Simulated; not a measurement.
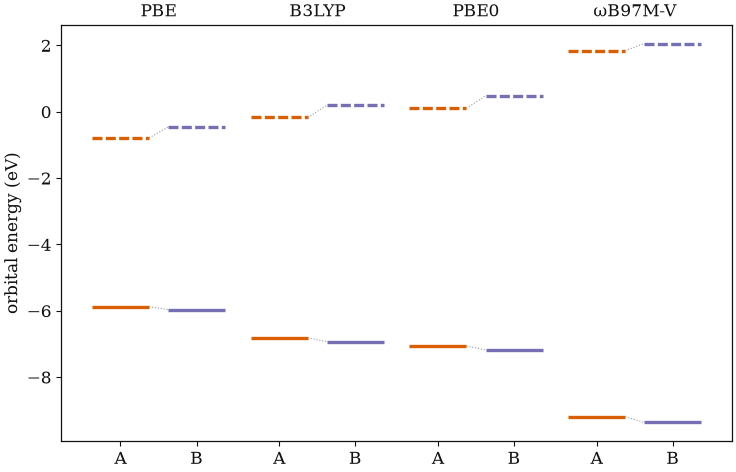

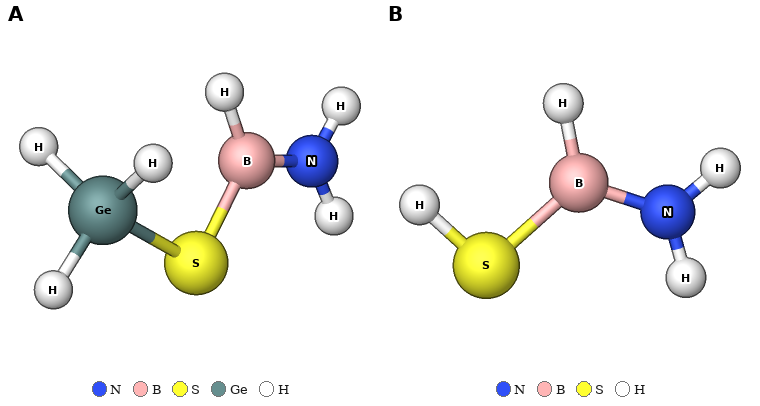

One change: A, BGeNH₆S (SMILES NB[S][GeH3]), becomes B, BNH₄S (SMILES NBS). GeH₃ on S is replaced by H. HOMO (solid) and LUMO (dashed) computed in def2-TZVPP at PBE0-D4/def2-TZVP geometries, both minima by their frequencies, gas phase. Empty levels above zero depend strongly on the basis.

What does the change do to HOMO and LUMO?

Answer. PBE: the HOMO falls by 0.08 eV, the LUMO rises by 0.33 eV, and the separation goes from 5.09 to 5.50 eV. B3LYP: the HOMO falls by 0.12 eV, the LUMO rises by 0.37 eV, and the separation goes from 6.64 to 7.13 eV. PBE0: the HOMO falls by 0.12 eV, the LUMO rises by 0.38 eV, and the separation goes from 7.16 to 7.67 eV. ωB97M-V: the HOMO falls by 0.17 eV, the LUMO rises by 0.22 eV, and the separation goes from 11.04 to 11.42 eV.

Do the functionals agree on the effect?

Answer. They agree on the direction for both levels; the HOMO shift lies between −0.17 and −0.08 eV and the LUMO shift between 0.22 and 0.38 eV, while the separations themselves differ by up to 5.9 eV between functionals.

Known limits of this run: one conformer of each flexible molecule.
